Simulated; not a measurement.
# Work function of Mo(100) under Br

PBE in the unnamed code; the work function is that of the covered face.

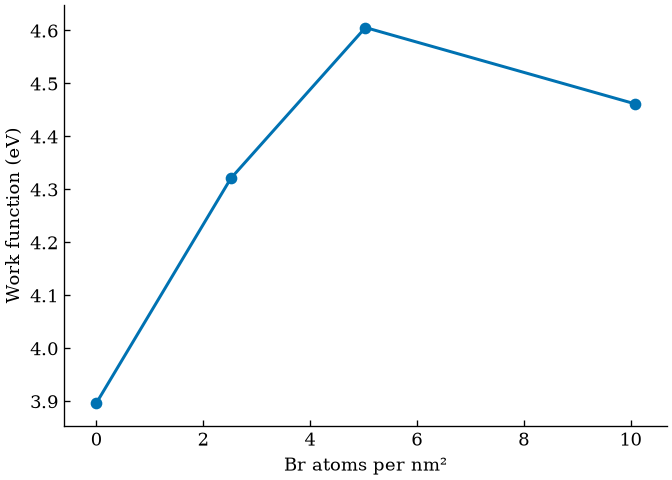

The clean face has 3.90 eV. With Br the work function rises to 4.61 eV at 5.0 per nm², and then falls again to 4.46 eV. Br was placed at bridge sites in every run. Whether layers this dense form on the real surface, or with other sites, isn't tested.

| Br per nm² | work function (eV) |
| --- | --- |
| 0.00 | 3.90 |
| 2.52 | 4.32 |
| 5.04 | 4.61 |
| 10.08 | 4.46 |

Values given without a source come from calculations.

Measured cost of this study's runs, whether or not they are used above (unnamed code, PBE, cutoff 420 eV), all on 4 threads of Intel Xeon Platinum 8259CL at 2.50GHz (Skylake/Cascade Lake), shared host:

| run | formula | atoms | k-mesh | wall time |
| --- | --- | --- | --- | --- |
| relaxation of atoms | Mo | 5 | 10×10×1 | 29 s |
| relaxation of atoms and DOS | Mo20Br | 21 | 5×5×1 | 8 min |
| relaxation of atoms and DOS | Mo10Br | 22 | 5×5×1 | 7.7 min |
| relaxation of atoms | Mo5Br | 6 | 10×10×1 | 65 s |
